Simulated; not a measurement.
# Phonon branches of WS₂

A single layer of WS₂ with a hexagonal cell, 3.1 Å from its lowest to its highest nuclei, a = 3.146 Å in the plane. Frequencies computed with PBEsol by density-functional perturbation theory on 6 × 6 × 1 wavevectors (a plane-wave cutoff of 420 eV and 12 × 12 × 1 k-points). The density of states beside it is slightly smoothed.

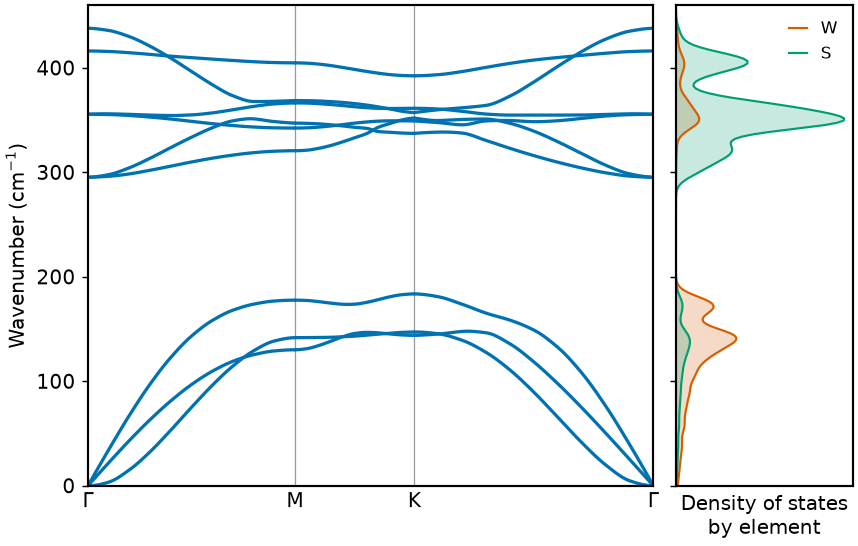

**How many atoms does the primitive cell hold, judging by the number of branches?** Three: there are 9 branches, three for each atom.

**What is the highest frequency on the path, in cm⁻¹ and in THz?** 438 cm⁻¹, which is 13.13 THz.

**What is the widest gap in the spectrum on these lines?** It runs from 184 to 295 cm⁻¹, with three branches below it.

Under the gap W carries about 80 % of the kinetic energy, over it S carries about 90 %.

Cost of the run (DFPT phonons, PBEsol, WS2, 3 atoms, k-mesh 12×12×1, cutoff 420 eV, q-mesh 6×6×1): 6.7 min of wall time on 4 threads of Arm Neoverse V1, shared host.
